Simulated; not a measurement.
# One shape, several levels: doublet CdNH2F+

Aim: a comparison of 5 runs (UHF/STO-3G, UHF/3-21G, UHF/def2-TZVP, USVWN5/def2-TZVP, UMP2/def2-TZVP) of doublet CdNH2F+. 

The calculation is run with an electronic-structure code.

15 further runs of the same task are left out: 15 set aside as unsound or not needed. Runs told in other sessions of the task aren't counted.

## (1) The system as given

CdNH2F+: 5 atoms, total charge +1, spin state doublet. As SMILES of the parent species, `[NH2][Cd][F]`. Geometry: relaxed at PBE0-D4/def2-TZVP. That shape belongs to the parent species and isn't relaxed for this state.

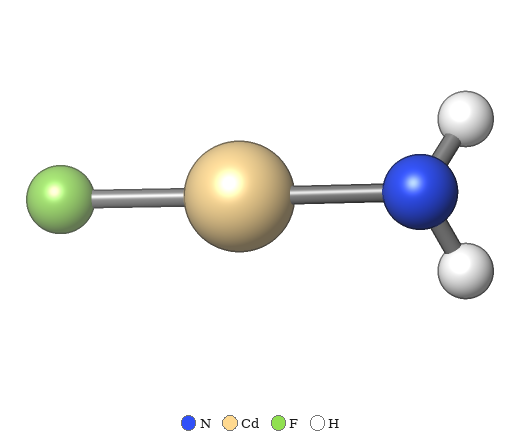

The structure, seen from a chosen angle (nitrogen blue, cadmium orange, fluorine green, hydrogen white).

## (2) The energy at UHF/STO-3G (run 1)

Input file molecule.yaml:

```yaml
crystal:
  periodic: [false, false, false]
  atoms:
    - symbol: N
      position_ang: [-0.333400, 0.922000, -0.346300]
    - symbol: Cd
      position_ang: [0.604700, -0.740300, 0.245400]
    - symbol: F
      position_ang: [1.652200, -2.274900, 0.787100]
    - symbol: H
      position_ang: [-0.955600, 0.728600, -1.123800]
    - symbol: H
      position_ang: [-0.917900, 1.290800, 0.396200]
basis:
  gaussian:
    orbitals: STO-3G
magnetization:
  spin_polarized: true
  initial_magnetization: 1
output: {orbitals: {seedname: orbitals}}
total_charge: 1
accuracy: high
hamiltonian:
  xc: hf
```

Run with:

```bash
$ dft run molecule.yaml --threads 1 --pin off --max-ram 2610MiB --events-out events.jsonl --progress --plain --runs-dir runs
```

The program printed:

```text
Warning: RAYON_NUM_THREADS=1 ignored (pool sized by the plan → 1); use --threads N
Functional definition: HF
  name "HF"
  exchange = exact_x
  correlation = 0
738 factors; integrals over basis functions are off by at most 5.0e-9 eV
mean field evaluation 1: about -151408.5740 eV, gradient 2.0e1 eV
mean field evaluation 2: about -151408.7068 eV, gradient 2.0e1 eV
mean field evaluation 4: about -151414.0915 eV, gradient 3.6e0 eV
mean field evaluation 8: about -151414.4772 eV, gradient 2.4e-1 eV
mean field evaluation 16: about -151414.4554 eV, gradient 3.4e-6 eV
mean field evaluation 32: about -151414.2953 eV, gradient 9.4e-1 eV
mean field evaluation 64: about -151412.8335 eV, gradient 1.0e0 eV
mean field evaluation 96: about -151414.4477 eV, gradient 5.9e-1 eV
mean field -151414.45536948 eV, -5564.3786024245 hartree, gradient 9.6e-8 eV, S^2 0.758563; 0 other end points of the search recorded, 0 dependent functions left out
reference -151414.45536948 eV, -5564.3786024245 hartree; 33, 32 occupied and 6, 7 virtual orbitals, 738 factors
Total energy: -151414.45536948 eV, -5564.3786024245 hartree
```

Wall time 1.3 s (1 thread of Arm Neoverse V2, shared host); peak memory 0.12 GiB.

## (3) The energy at UHF/3-21G (run 2)

Input file molecule.yaml:

```yaml
crystal:
  periodic: [false, false, false]
  atoms:
    - {symbol: N, position_ang: [-0.333400, 0.922000, -0.346300]}
    - {symbol: Cd, position_ang: [0.604700, -0.740300, 0.245400]}
    - {symbol: F, position_ang: [1.652200, -2.274900, 0.787100]}
    - {symbol: H, position_ang: [-0.955600, 0.728600, -1.123800]}
    - {symbol: H, position_ang: [-0.917900, 1.290800, 0.396200]}
basis:
  gaussian: {orbitals: 3-21G-spherical.json}
total_charge: 1
magnetization: {spin_polarized: true, initial_magnetization: 1}
hamiltonian: {xc: hf}
accuracy: high
output: {orbitals: {seedname: orbitals}}
```

The basis set 3-21G is read from a file made from the Basis Set Exchange's data (not shown).

Run with:

```bash
$ dft run molecule.yaml --threads 1 --pin off --max-ram 2610MiB --events-out events.jsonl --progress --plain --runs-dir runs
```

The program printed:

```text
Warning: RAYON_NUM_THREADS=1 ignored (pool sized by the plan → 1); use --threads N
[... 4 set-up lines as earlier in the session ...]
1221 factors; integrals over basis functions are off by at most 6.0e-9 eV
mean field evaluation 1: about -152207.5410 eV, gradient 4.4e1 eV
mean field evaluation 2: about -152207.6931 eV, gradient 4.4e1 eV
mean field evaluation 4: about -152213.8003 eV, gradient 3.0e0 eV
mean field evaluation 8: about -152213.9001 eV, gradient 3.5e-1 eV
mean field evaluation 16: about -152213.9082 eV, gradient 4.3e-7 eV
mean field evaluation 32: about -152211.6155 eV, gradient 3.5e0 eV
mean field -152213.90815845 eV, -5593.7579505304 hartree, gradient 1.7e-8 eV, S^2 0.757347; 0 other end points of the search recorded, 0 dependent functions left out
reference -152213.90815845 eV, -5593.7579505304 hartree; 33, 32 occupied and 25, 26 virtual orbitals, 1221 factors
Total energy: -152213.90815845 eV, -5593.7579505304 hartree
```

Run time: 2.2 s. Hardware: 1 thread of Arm Neoverse V2, shared host; peak memory 0.22 GiB.

Run 3 isn't shown in full; the table further down has it.

## (4) The energy at USVWN5/def2-TZVP (core potential) (run 4)

Input file in.yaml:

```yaml
crystal:
  periodic: [false, false, false]
  atoms:
    - {symbol: N, position_ang: [-0.333400, 0.922000, -0.346300]}
    - {symbol: Cd, position_ang: [0.604700, -0.740300, 0.245400]}
    - {symbol: F, position_ang: [1.652200, -2.274900, 0.787100]}
    - {symbol: H, position_ang: [-0.955600, 0.728600, -1.123800]}
    - {symbol: H, position_ang: [-0.917900, 1.290800, 0.396200]}
basis:
  gaussian: {orbitals: def2-TZVP}
total_charge: 1
magnetization: {spin_polarized: true, initial_magnetization: 1}
hamiltonian: {xc: {name: SVWN5}}
accuracy: high
output: {orbitals: {seedname: orbitals}}
```

Run with:

```bash
$ dft run in.yaml --threads 1 --pin off --max-ram 2610MiB --events-out events.jsonl --progress --plain --runs-dir runs
```

The program printed:

```text
Warning: RAYON_NUM_THREADS=1 ignored (pool sized by the plan → 1); use --threads N
Functional definition: SVWN5
  name "SVWN5"
  exchange = slater_x
  correlation = vwn5_c
1990 factors; integrals over basis functions are off by at most 1.9e-8 eV
mean field evaluation 1: about -8715.1448 eV, gradient 1.1e2 eV
mean field evaluation 2: about -8432.0144 eV, gradient 2.3e2 eV
mean field evaluation 4: about -8736.0955 eV, gradient 7.3e1 eV
mean field evaluation 8: about -8759.2938 eV, gradient 4.7e0 eV
mean field evaluation 16: about -8759.3997 eV, gradient 1.1e-2 eV
mean field evaluation 32: about -8759.2044 eV, gradient 2.4e0 eV
mean field -8759.39970870 eV, -321.9020019603 hartree, gradient 9.5e-8 eV, S^2 0.753688; 5 other end points of the search recorded, 0 dependent functions left out
reference -8759.39971254 eV, -321.9020021013 hartree; 19, 18 occupied and 95, 96 virtual orbitals, 1990 factors
Total energy: -8759.39971254 eV, -321.9020021013 hartree
```

Wall time 7.8 s (1 thread of Arm Neoverse V2, shared host); peak memory 0.32 GiB.

## (5) A single-point energy at UMP2/def2-TZVP (core potential) (run 5)

Input file molecule.yaml:

```yaml
crystal:
  periodic: [false, false, false]
  atoms:
    - {symbol: "N", position_ang: [-0.333400, 0.922000, -0.346300]}
    - {symbol: Cd, position_ang: [0.604700, -0.740300, 0.245400]}
    - {symbol: F, position_ang: [1.652200, -2.274900, 0.787100]}
    - {symbol: H, position_ang: [-0.955600, 0.728600, -1.123800]}
    - {symbol: H, position_ang: [-0.917900, 1.290800, 0.396200]}
basis:
  gaussian:
    orbitals: def2-TZVP
total_charge: 1
magnetization:
  spin_polarized: true
  initial_magnetization: 1
correlation:
  method: mp2
  frozen_orbitals: {Cd: 0, F: 1, H: 0, "N": 1}
accuracy: high
```

Run with:

```bash
$ dft run molecule.yaml --threads 1 --pin off --max-ram 2610MiB --events-out events.jsonl --progress --plain --runs-dir runs
```

The program printed:

```text
Warning: RAYON_NUM_THREADS=1 ignored (pool sized by the plan → 1); use --threads N
[... 4 set-up lines as earlier in the session ...]
1990 factors; integrals over basis functions are off by at most 1.9e-8 eV
mean field evaluation 1: about -8745.6385 eV, gradient 4.9e1 eV
mean field evaluation 2: about -8745.6458 eV, gradient 4.9e1 eV
mean field evaluation 4: about -8753.4044 eV, gradient 3.9e0 eV
mean field evaluation 8: about -8753.5261 eV, gradient 3.7e-1 eV
mean field evaluation 16: about -8753.5334 eV, gradient 1.5e-6 eV
mean field evaluation 32: about -8753.5334 eV, gradient 3.6e-2 eV
mean field -8753.53343135 eV, -321.6864202442 hartree, gradient 1.8e-8 eV, S^2 0.759447; 0 other end points of the search recorded, 0 dependent functions left out
2 core orbitals not correlated: weight in the atoms' cores, before any rotation towards them, 1.000 or more for the frozen orbitals, at most 0.000 for the correlated occupied ones
reference -8753.53343135 eV, -321.6864202442 hartree; 17, 16 occupied and 95, 96 virtual orbitals, 1990 factors
second order -25.01172089 eV of doubles, -0.00000000 eV of singles
Total energy: -8778.54515225 eV, -322.6055840335 hartree
```

Run time: 6.3 s. Hardware: 1 thread of Arm Neoverse V2, shared host; peak memory 0.35 GiB.

## (6) The series

```tsv
run	level	core potential	frozen core orbitals	energy (Eh)	HOMO energy (eV)	LUMO energy (eV)	⟨S²⟩	wall time
1	UHF/STO-3G	none	–	-5564.378602	-13.84	-2.80	0.759	1.3 s
2	UHF/3-21G	none	–	-5593.757951	-17.77	-6.05	0.757	2.2 s
3	UHF/def2-TZVP (core potential)	def2-TZVP	–	-321.686420	-19.24	-6.64	0.759	6 s
4	USVWN5/def2-TZVP (core potential)	def2-TZVP	–	-321.902002	-14.17	-13.78	0.754	7.8 s
5	UMP2/def2-TZVP (core potential)	def2-TZVP	2	-322.605584	–	–	0.759	6.3 s
```

## (7) Results

| quantity | value |
| --- | --- |
| run 5: total energy | -322.60558 Eh |
| run 5: correlation energy (2 core orbitals frozen) | -919.2 mEh |
| run 5: ⟨S²⟩ of the reference determinant | 0.759 |

Some runs of one species differ in core potentials or relativity; totals across that change don't compare. In run 1 the basis is minimal, so the values are rough. In runs 1, 2 relativity is left out where basis or elements ask for it. All runs together took 24 s, the longest 7.8 s.
